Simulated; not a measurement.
# MgSi3N: what a guessed cell relaxes into, part 3 of 3

The task: take a trial cell of MgSi3N to zero force and stress.

DFT PBE, scalar-relativistic, plane waves, PAW. Earlier steps stand in the parts before.

**5. Relaxation on the finer mesh**

The end of the coarse run is made exact in the group found at a tolerance of 0.06 Å and reduced to its primitive cell. The moments had died out, so spin is switched off.

input.yaml

```yaml
crystal:
  lattice:
    - [4.160711382, 0.0, 0.0]
    - [0.0, 4.160711382, 0.0]
    - [0.0, 0.0, 4.160711382]
  atoms:
    - { symbol: Mg, position: [0.5, 0.5, 0.5] }
    - { symbol: Si, position: [0.5, 0.0, 0.0] }
    - { symbol: Si, position: [0.0, 0.5, 0.0] }
    - { symbol: Si, position: [0.0, 0.0, 0.5] }
    - { symbol: "N", position: [0.0, 0.0, 0.0] }
basis:
  ecutwfc: 420
kpoints:
  mp_grid: { grid: [10, 10, 10] }
hamiltonian:
  xc: pbe
scf:
  occupations: { method: gaussian, width: 0.1 }
output:
  forces: true
  stress: true
  eigenvalues: true
  write_density: true
  write_potential: true
  elf: true
  volumetric_format: npy
relax:
  adjacent_minimum: "off"
  f_tol: 0.01
  max_steps: 80
  cell: { stress_tol: 0.05 }
```

On the command line:

```console
> dft run input.yaml --threads 1 --pin off --max-ram 2560MiB --backend cpu --events-out ev --progress --plain --runs-dir out
```

Output, shortened:

```text
Warning: RAYON_NUM_THREADS=1 ignored (pool sized by the plan → 1); use --threads N
[...]
Pseudopotentials: kind: paw
Pseudopotential: Mg, paw, valence charge 10, recommended cutoff 420 eV (normal), Mg.paw
Pseudopotential: Si, paw, valence charge 4, recommended cutoff 420 eV (normal), Si.paw
Pseudopotential: N, paw, valence charge 5, recommended cutoff 420 eV (normal), N.paw
Functional definition: PBE
[...]
Crystal: 5 atoms, lattice volume = 72.028 Å³
[...]
    - [-6.269303204385533e-38, 4.15994990312511, 0.0]
    - [1.0030885127016853e-36, 0.0, 4.15994990312511]
  atoms:
    - { symbol: Mg, position: [0.5, 0.5, 0.5] }
    - { symbol: Si, position: [0.5, -3.278767143465113e-36, -2.0251208827284518e-36] }
    - { symbol: Si, position: [1.7358178994815304e-36, 0.5, 2.3144238659753738e-36] }
    - { symbol: Si, position: [-5.9789283204363835e-36, 3.9538074377079304e-36, 0.5] }
    - { symbol: N, position: [1.2536462607366608e-36, -1.3500805884856349e-36, -5.786059664938435e-37] }
```

It took 16 s on 1 thread of Intel Xeon at 2.70GHz, shared host; peak memory 0.41 GiB.

The steps of the relaxation:

| step | energy from step 1 (eV/cell) | largest force component (eV/Å) | pressure (GPa) | volume (Å³) |
| --- | --- | --- | --- | --- |
| 1 | 0.0000 | 0.0000 | -0.08 | 72.03 |
| 2 | 0.0000 | 0.0000 | -0.03 | 71.99 |
| 3 | 0.0000 | 0.0000 | -0.03 | 71.99 |

Step 1 is the start. Step 3 repeats the geometry before it on a plane-wave basis chosen anew for that cell, so its energy need not be comparable with the rows above.

|  | before | after | change |
| --- | --- | --- | --- |
| a (Å) | 4.161 | 4.160 | 0.0 % |
| b (Å) | 4.161 | 4.160 | 0.0 % |
| c (Å) | 4.161 | 4.160 | 0.0 % |
| volume (Å³/atom) | 14.41 | 14.40 | -0.1 % |
| shortest distance (Å) | 2.080 | 2.080 | 0.0 % |
| space group (0.01 Å) | Pm-3m | Pm-3m | same |

Forces and stress were held to the start's 48 operations: a distortion of lower symmetry was not tested.

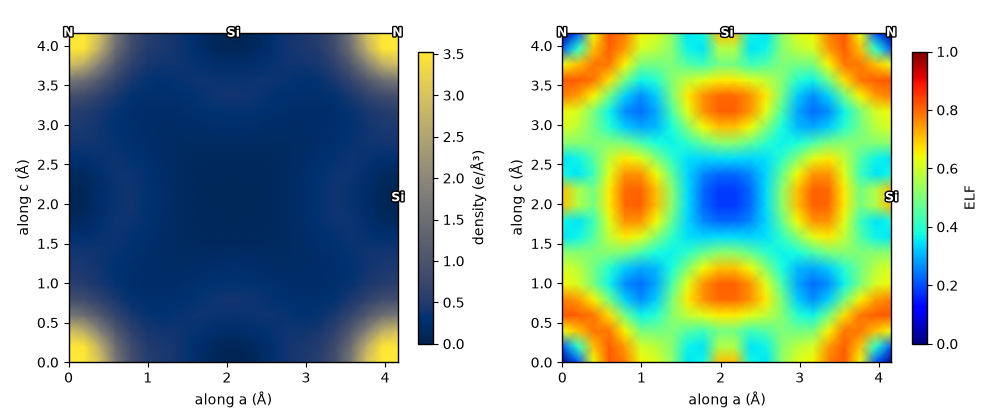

Density (left) and ELF (right) in a lattice plane of the grid's cell (edges 4.16 and 4.16 Å, at 0.000 of the third edge), which holds Si and N. Only atoms in the plane are labelled. Both are smooth fields of the valence electrons: close to the nuclei they are not physical.

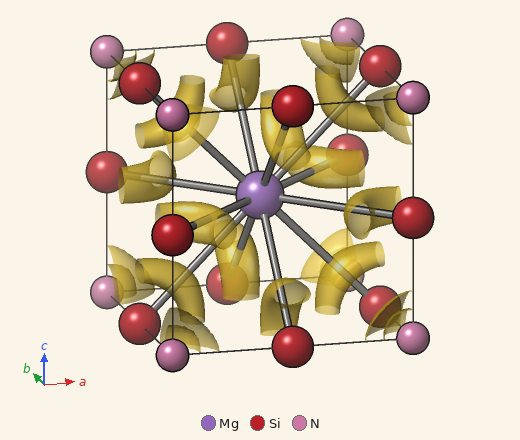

Surface of ELF = 0.76, drawn in one cell.

Outside the cores ELF peaks at 0.83 on the Si–Mg line, 1.0 Å from Si; 0.82 in the shell around N, 0.6 Å from N.

**6. Summary of results**

What follows sums up all 3 parts. Changes of volume or cell count from the first structure of part 1.

| quantity | value |
| --- | --- |
| symmetry at the end (tolerance 0.05 Å) | space group Pm-3m (No. 221) |
| conventional cell | a = 4.160 Å, b = 4.160 Å, c = 4.160 Å, α = 90.00°, β = 90.00°, γ = 90.00° |
| volume | 14.40 Å³/atom |
| energy over the elements (uncorrected; H, N, O, F and Cl as molecules) | +0.60 eV/atom |
| gap on the mesh | none (metal) |

**Reading.** The space group Pm-3m (No. 221) is kept, and the volume per atom shrinks by 43.7 % from the first guess. The formation energy is positive, so the separate elements lie lower. No finished test with a distortion of lower symmetry is shown, so the end may be a saddle point. Some metallic runs here have no spin polarisation while others do, so their energies compare only roughly. Other magnetic orders were not searched.
